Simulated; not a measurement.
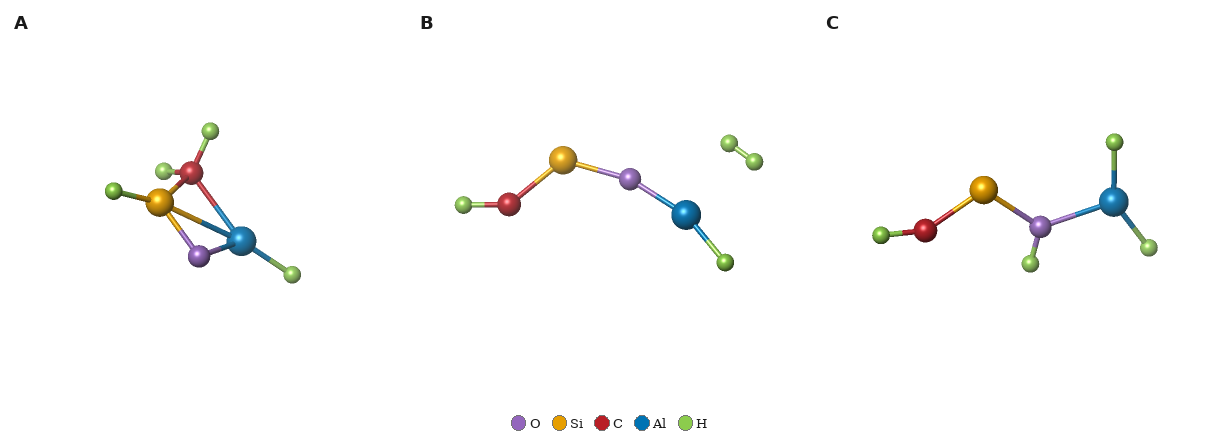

3 stationary structures of one formula. Charge +1, singlet. Geometries: PBE0-D4/def2-TZVP. Electronic energies: ωB97M-V/def2-TZVPP, without zero-point energy. No frequency run is at hand to confirm each as a minimum. Each is one conformer, not always the lowest.

Question: Rank them by energy, lowest first.

Answer: A is lowest (Cs); C lies 106.9 kcal/mol above it (Cs), B lies 118.9 kcal/mol above it.

Time and hardware: 3 timed runs behind this (wB97M-V/def2-TZVPP; inputs of 8 atoms) took 5.5 to 9 s of wall time each, on 2 threads of Intel Xeon 6975P-C. The hosts were shared, so the times are rough. The program was a development build.
